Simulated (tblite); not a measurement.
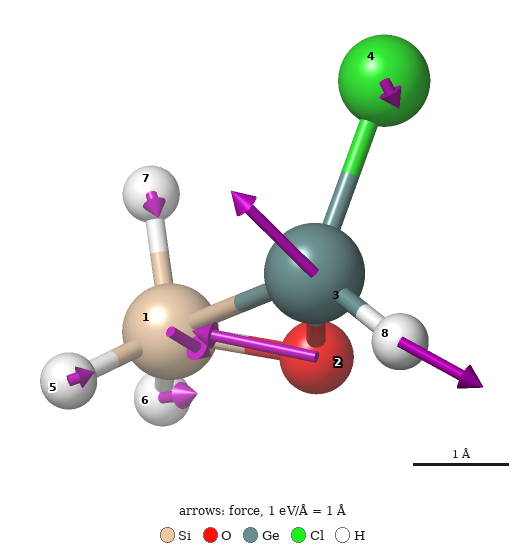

Starting geometry of GeSiH4OCl (multiplicity 2) with the computed forces as purple arrows. Style: ball-and-stick. Shown from a free direction.

Method: GFN2-xTB geometry optimisation, gas phase (tblite 0.8.0). 

**What follows when this structure is relaxed?**

It isn't relaxed: the largest force vector, on O2, is 1.43 eV/Å. The final displacements follow the starting forces only in part (cosine between the two patterns 0.38). The largest move after the best rigid fit is that of O2, 0.93 Å. By element the largest moves are O 0.93 Å, H 0.74 Å, Ge 0.47 Å, Cl 0.27 Å, Si 0.17 Å. Among the contacts that change: Si1–Ge3 2.785 → 3.321 Å, Ge3–H8 1.545 → 1.647 Å, Si1–O2 1.706 → 1.624 Å, Ge3–Cl4 2.181 → 2.159 Å. Bond angles that change, for instance: Si1–O2–Ge3 105.3° → 155.5°, O2–Ge3–H8 110.2° → 94.2°, O2–Si1–H6 109.5° → 103.0°. Among other motions, groups turn about O2–Ge3 by about 35°, Si1–O2 by about 30°. Over 40 geometry steps the energy falls by 17.0 kcal/mol.

Run time: the GFN2-xTB geometry optimisation behind this (8 atoms in its input) needed 0.15 s of wall time on one thread of Arm Neoverse V2, with a peak memory of 0.17 GiB. The host was shared, so the time is rough.
